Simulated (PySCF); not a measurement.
**C3H9GaO: density, localisation and related maps**

Input file:

```
{"job": {"kind": "uv", "xc": "PBE0", "basis": "def2-SVPD", "ip": false, "nstates": 15}, "charge": 0, "multiplicity": 1}
Ga    -0.518021    -1.066636    -2.182248
O     -0.473414    -0.930745    -0.071670
C     -0.018344    -0.020072     0.611744
C     -0.072678    -0.118642     2.100166
C      0.592586     1.189133    -0.014748
H      0.944487    -0.030545     2.514389
H     -0.649074     0.730085     2.502860
H     -0.528473    -1.066803     2.408320
H     -0.140336     1.638772    -0.704495
H      1.436209     0.866388    -0.647271
H      0.931932     1.929190     0.719711
H      1.048161    -0.956954    -2.418362
H     -1.349768     0.257673    -2.454037
H     -1.222685    -2.464676    -2.321147
```

Run with:

```sh
OMP_NUM_THREADS=1 python probes_run.py task.json out
```

Geometry: PBE0-D3(BJ)/def2-SVP.

All numbers below come from PySCF, PBE0/def2-SVPD, SCF density, gas phase.

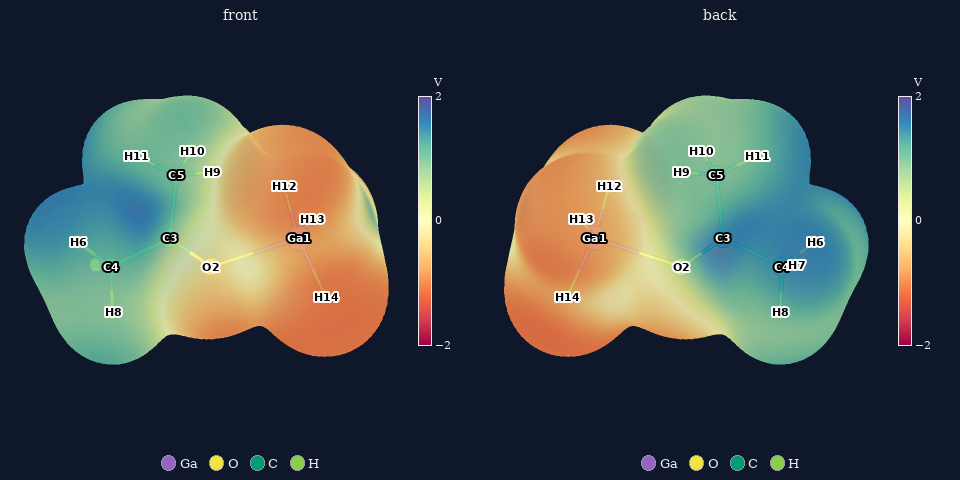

Figure 1. The molecular electrostatic potential painted on the density surface at 0.002 e/bohr³, seen from the front and from behind; the colour scale runs from red (negative) to blue (positive).

Q: Where is the surface potential most negative and most positive?

A: The most negative region (about −1.1 V, or −25 kcal/mol for a unit charge) lies over H14, the most positive (about +1.7 V, or +39 kcal/mol for a unit charge) over C3, H6 and H7.

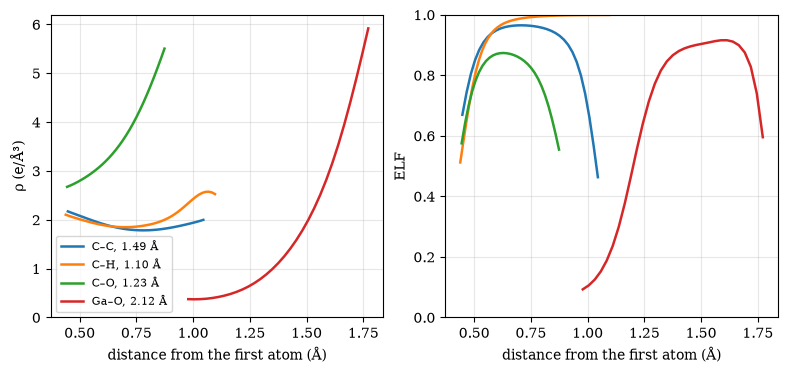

Figure 2. Electron density and electron localisation function along straight lines between neighbouring atoms. The curves leave out the atomic cores.

Q: What can be read from the curves?

A: C–C (1.49 Å): ρ is about 1.8 e/Å³ halfway; the ELF peaks at about 0.95 between the atoms (a covalent bond).
C–H (1.10 Å): ρ is about 1.9 e/Å³ halfway; the ELF climbs to about 1 towards the hydrogen, as it does in any bond to H; an ordinary covalent bond to hydrogen.
C–O (1.23 Å): ρ at the midpoint is about 3.2 e/Å³; the ELF peaks at about 0.85 between the atoms; a short, multiple covalent bond.
Ga–O (2.12 Å): ρ at the midpoint is about 0.38 e/Å³; the ELF is about 0.15 at the midpoint.

The TDDFT PBE0/def2-SVPD run behind this (14 atoms in its input) took 2.1 min (wall time) on one thread of Intel Xeon at 2.5 GHz, with a peak memory of 0.88 GiB. The host was shared with other jobs, which can slow a run.
